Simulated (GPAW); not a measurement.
# Deformation density of SnPt

SnPt in the hexagonal space group P6₃/mmc; a = 3.789 Å and c = 6.786 Å. Plotted is the density by PBE in GPAW (a 450 eV cutoff and 7 × 7 × 4 k-points) minus the superposed densities of free spherical atoms, in a plane that holds the shortest Pt–Sn distance. The cell and the atoms were relaxed with PBE first. Orange marks more electrons than in the free atoms, purple fewer; grey discs hide the 0.65 Å about each nucleus in or near the plane.

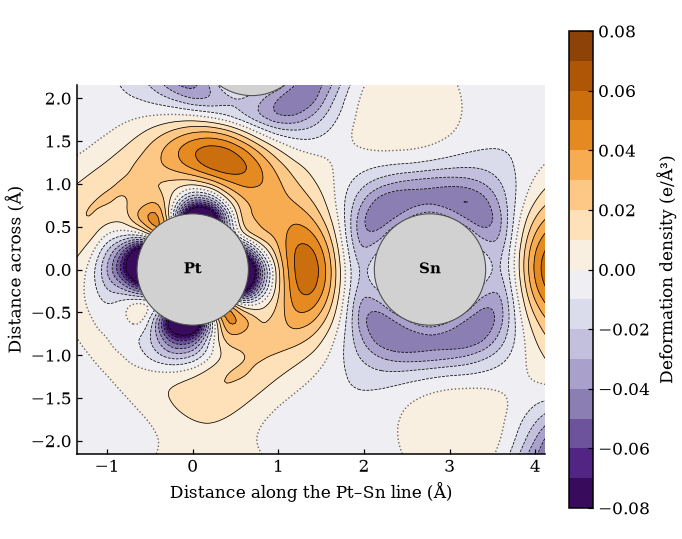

Pt and Sn are 2.77 Å apart, and the deformation density between them is highest about halfway, at 0.064 e/Å³. Counted over the region closer to an atom than to any other, the charges are Pt −0.10 e and Sn +0.10 e (positive where electrons were lost). In the whole cell, more than half an ångström from the nuclei, the deformation density runs from −0.213 to 0.070 e/Å³. The run says nothing on whether this crystal structure is the stable one.

Values given without a source come from calculations.

Cost of the run (GPAW, SCF and density, PBE, SnPt, 4 atoms, k-mesh 7×7×4, cutoff 450 eV): 26 s of wall time on 4 MPI ranks of Arm Neoverse N1, shared host.
